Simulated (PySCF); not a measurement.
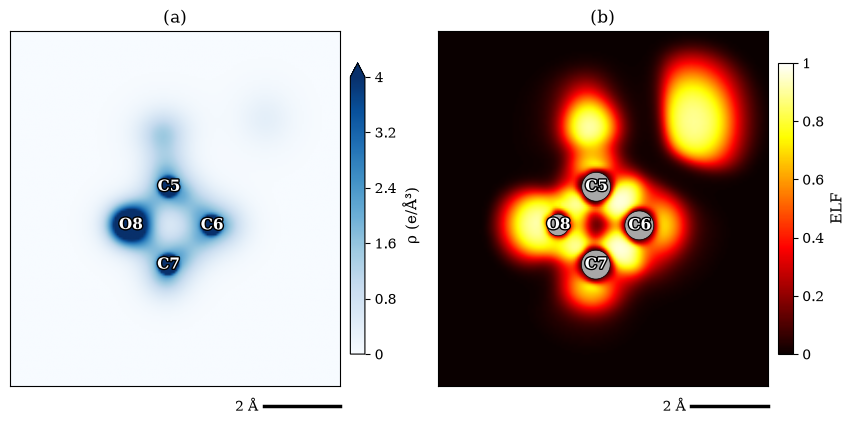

C5H8BClO. (a) total electron density; (b) electron localisation function on the plane of atoms C6, C7 and O8. Grey discs cover the atomic cores in the ELF map.

Geometry: GFN2-xTB.

These are results of PBE0/pcSseg-1, SCF density, gas phase, non-relativistic in PySCF, not measurements.

```tsv
atom	x (Å)	y (Å)	z (Å)
Cl	-2.2072	-0.2643	1.8646
B	-1.9785	0.9492	0.6899
C	-1.1092	0.6614	-0.5468
C	-0.9239	-0.7561	-1.1033
C	0.2093	-0.1046	-0.4296
C	0.9771	-0.5047	0.8132
C	2.1887	0.0196	0.0337
O	1.3707	0.3444	-1.0962
H	-2.4845	1.9919	0.8700
H	-1.0552	1.4321	-1.3079
H	-0.8919	-0.8587	-2.1763
H	-1.4278	-1.5557	-0.5808
H	0.7303	0.0411	1.7200
H	0.9799	-1.5731	1.0160
H	2.6681	0.9099	0.4477
H	2.9464	-0.7234	-0.2257
```

Q: What does the map show?

A:
- The section cuts through C and O sites.
- C–O (1.41 Å): ρ is about 2.1 e/Å³ halfway, with its minimum of 1.9 e/Å³ about 0.5 Å from C; the ELF peaks at about 0.90 between the atoms, as expected for a shared but strongly polarised pair.
- C–C (1.51 Å): the density is about 1.7 e/Å³ at the midpoint; the ELF peaks at about 0.95 between the atoms; a covalent bond.
- The ELF also peaks beside O8 and Cl1, away from the bonds: lone-pair regions.

Run time: the PBE0/pcSseg-1 NMR shielding run behind this (16 atoms in its input) needed 64 s on one thread of Arm Neoverse N1, with a peak memory of 0.88 GiB. The host was shared, so the time is rough.
